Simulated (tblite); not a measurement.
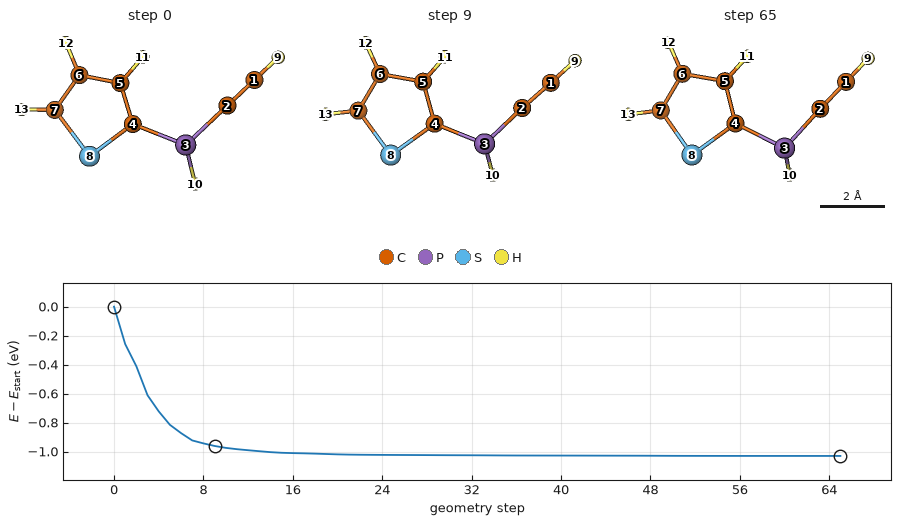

Frames of a relaxation of C$_{6}$H$_{5}$PS, marked on the history of the run. A ball-and-stick model, seen face on.

Theory: GFN2-xTB geometry optimisation, gas phase (tblite). 

### Describe the path.

The atom that moves furthest after the best rigid fit is H10 (0.37 Å). Largest moves by element: H 0.37 Å, C 0.27 Å, P 0.21 Å, S 0.09 Å. Among the contacts that change: C7–S8 1.825 → 1.719 Å, C2–P3 1.845 → 1.764 Å, C5–C6 1.350 → 1.412 Å, P3–H10 1.466 → 1.405 Å. Among the angles between lasting bonds that change: C4–P3–H10 111.1° → 95.3°, C2–P3–C4 110.4° → 97.5°, C2–P3–H10 107.3° → 94.7°. The energy falls by 1.030 eV in 65 geometry steps. Cost: 0.35 s on 1 thread of Arm Neoverse V2, with other jobs on the host. From step 0 to 9: H10 moves most (0.29 Å), energy −0.961 eV. From step 9 to 65: H9 moves most (0.25 Å), energy −0.069 eV.
